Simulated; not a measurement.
# CH4Cl2SeSi: single point from an input written key by key

Aim: a single point from an input written key by key, for CH4Cl2SeSi, run from a script. SMILES: C[Se][SiH](Cl)Cl.

All numbers are computed with the Python package of the program. Level of theory: PBE/def2-SVP.

**1. The system**

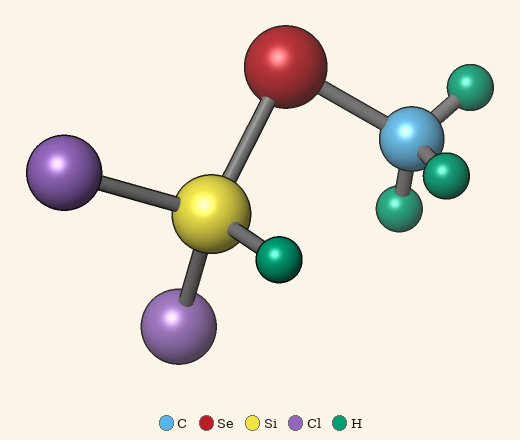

The structure that the script starts from, seen from a chosen angle (carbon blue, selenium red, silicon yellow, chlorine purple, hydrogen teal).

ch4cl2sesi.yaml, read by the script:

```yaml
crystal:
  periodic: [false, false, false]
  atoms:
    - { symbol: C, position_ang: [-1.4653, -0.5559, -0.2329] }
    - { symbol: Se, position_ang: [0.1658, -1.4907, -0.2932] }
    - { symbol: Si, position_ang: [1.33, 0.3708, 0.2838] }
    - { symbol: Cl, position_ang: [1.3587, 1.7894, -1.2528] }
    - { symbol: Cl, position_ang: [3.3578, -0.1755, 0.629] }
    - { symbol: H, position_ang: [-1.497, 0.3264, -0.9916] }
    - { symbol: H, position_ang: [-2.3165, -1.2029, -0.4868] }
    - { symbol: H, position_ang: [-1.6421, -0.0758, 0.763] }
    - { symbol: H, position_ang: [0.7972, 0.968, 1.5644] }
basis:
  gaussian: { orbitals: def2-SVP }
hamiltonian:
  xc: pbe
output:
  forces: true
```

**2. The code**

The input, ch4cl2sesi_deck.py:

```python
'''Run CH4Cl2SeSi from an input written out key by key.'''

import dft
import numpy as np

session = dft.Session.from_deck('ch4cl2sesi.yaml')
r = session.plan(threads=1).execute().report

print('reference energy %16.6f eV' % r['reference_energy_ev'])
print('total energy     %16.6f eV' % r['free_energy_ev'])
print('occupied orbitals outside the frozen core (up, down):', r['n_occupied'], ' frozen:', r['n_frozen'], ' virtual:', r['n_virtual'])
symbols = ['C', 'Se', 'Si', 'Cl', 'Cl', 'H', 'H', 'H', 'H']
field = r['mean_field']
print('<S^2> =', round(abs(field['state']['spin_squared']), 4), ' all-electron relativity setting:', field['relativity'])
print('passes:', field['passes'])
if 'symmetry' in field:
    print('occupied orbitals by irrep:', field['symmetry']['occupied'])

print('forces (eV/A)')
for symbol, f in zip(symbols, r['forces_ev_ang']):
    print(f'  {symbol:2s} {f[0]:9.4f} {f[1]:9.4f} {f[2]:9.4f}')
charges = r['charge_distribution']
dipole = np.array(charges['dipole_moment_e_ang']) * 4.803205
print('dipole (D): {:.3f} {:.3f} {:.3f}, length {:.3f}'.format(*dipole, np.linalg.norm(dipole)))
print('atom  Mulliken   Lowdin')
for symbol, m, l in zip(symbols, charges['mulliken_charges_e'], charges['lowdin_charges_e']):
    print(f'{symbol:4s} {m:9.3f} {l:8.3f}')
```

**3. The run**

Launch:

```console
> python ch4cl2sesi_deck.py
```

Standard output:

```text
reference energy    -99333.145382 eV
total energy        -99333.145382 eV
occupied orbitals outside the frozen core (up, down): [46, 46]  frozen: 0  virtual: [74, 74]
<S^2> = 0.0  all-electron relativity setting: none
passes: {'evaluations': 16, 'products': 11}
occupied orbitals by irrep: [{'A': 46}, {'A': 46}]
forces (eV/A)
  C    -1.5280    2.7362   -0.6154
  Se    1.3981   -0.8076   -0.0546
  Si    1.1441   -0.1975    0.1587
  Cl   -0.1657   -0.0588    0.2462
  Cl   -0.8181    0.1414   -0.1064
  H     0.1137   -1.1935    0.8022
  H    -0.0816   -0.3203    0.0550
  H    -0.0636   -0.3686   -0.1960
  H     0.0011    0.0687   -0.2898
dipole (D): -2.474 0.102 0.492, length 2.524
atom  Mulliken   Lowdin
C       -0.214   -0.122
Se      -0.111    0.147
Si       0.514   -0.096
Cl      -0.202    0.073
Cl      -0.226    0.042
H        0.089    0.017
H        0.085    0.008
H        0.085    0.007
H       -0.021   -0.074
```

Wall time 2.2 s (1 thread of AMD EPYC 9R45 (Zen 5), shared host); peak memory 0.23 GiB.

**4. What the engine kept of the run**

The report of the run holds:

| item | value |
| --- | --- |
| SCF cycles in all | 18 |
| orbitals | 120 |
| total energy (eV) | -99333.14538 |

**5. What came out**

```
     quantity           value
 total energy  -99333.1454 eV
largest force      3.194 eV/Å
dipole moment          2.52 D
```

In words: Forces reach 3.19 eV/Å, so the atoms aren't at rest. Notes:
- These settings explore the input space; basis and method may be short of convergence.
- The geometry is a force-field or estimated start, not a minimum of this method, and the basis set is short of its limit.
- The Löwdin charges here are taken after orthogonalising the functions within each atom; they differ from plain Löwdin charges, and their signs can be unphysical.
